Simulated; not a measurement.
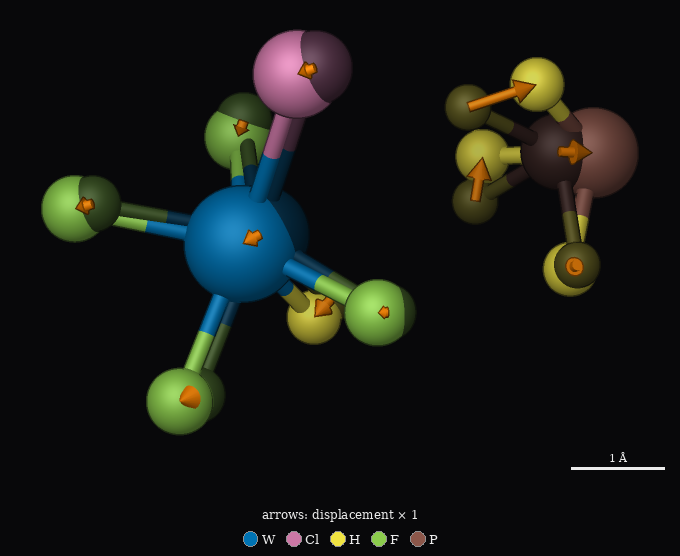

This is a relaxation of WPH4ClF4. The starting structure is drawn faded, the final one solid; orange arrows show the displacements, at their true length. The two geometries are superimposed by the best rigid fit.

The picture is a ball-and-stick view, seen at a tilt.

The run was meant to prepare an end point of a later path (reaction) calculation, from a guessed geometry; whether the relaxed structure still is that end point isn't judged here.

These are results of an electronic-structure code, RKS B3LYP-D4/def2-SVP, not measurements.

The input:
```yaml
crystal:
  periodic: [false, false, false]
  atoms:
    - { symbol: W, position_ang: [-0.203652, 0.075874, 0.057113] }
    - { symbol: Cl, position_ang: [-0.736284, -0.143768, 2.357626] }
    - { symbol: H, position_ang: [1.0601, 0.850931, -0.750057] }
    - { symbol: F, position_ang: [-0.561984, 1.892603, 0.223609] }
    - { symbol: F, position_ang: [-2.002642, -0.047001, -0.413051] }
    - { symbol: F, position_ang: [1.169995, -1.094668, 0.523642] }
    - { symbol: F, position_ang: [-0.096911, -0.920461, -1.522222] }
    - { symbol: P, position_ang: [2.603859, 1.857191, 1.565636] }
    - { symbol: H, position_ang: [3.134097, 0.629152, 1.081076] }
    - { symbol: H, position_ang: [2.234029, 2.345205, 0.279289] }
    - { symbol: H, position_ang: [1.331493, 1.314543, 1.891838] }
basis:
  gaussian: { orbitals: def2-SVP }
hamiltonian:
  xc: b3lyp
  dispersion: d4
relax:
  f_tol: 0.03
  max_steps: 50
output:
  orbitals: {}
```

Command:
```bash
dft run input.yaml --threads 4 --pin off --max-ram 5120MiB --backend cpu --events-out ev --progress --plain --runs-dir out
```

**Atoms of which element are displaced furthest, and by how much?**

Hydrogen: up to 0.79 Å, against 0.40 Å for phosphorus.

**Describe the change and its energy.**

Over 13 accepted moves (14 points after the start) the energy falls by 3.13 kcal/mol. Largest force component: 0.53 eV/Å at the start, 0.02 eV/Å at the end. The line search rejected the trial step at point 13 of the run, counted from 0. The forces were under the threshold at step 8 (counted from 0), but the run went on from there. The atom that moves furthest after the best rigid fit is H11 (0.79 Å). By element the largest moves are H 0.79 Å, P 0.40 Å, F 0.36 Å, W 0.23 Å, Cl 0.22 Å. Near-neighbour distances that change, for instance: W1–H11 2.694 → 3.679 Å, W1–Cl2 2.372 → 2.316 Å, W1–F7 1.870 → 1.862 Å, P8–H10 1.425 → 1.430 Å. Bond angles that change, for instance: F4–W1–F6 137.2° → 129.6°, F5–W1–F6 137.2° → 144.6°, F4–W1–F7 127.4° → 133.1°.

The B3LYP-D4/def2-SVP relaxation behind this (11 atoms in its input) needed 52 s on 4 threads of Arm Neoverse V2, with a peak memory of 0.48 GiB. The host was shared with other jobs. The program was a development build.
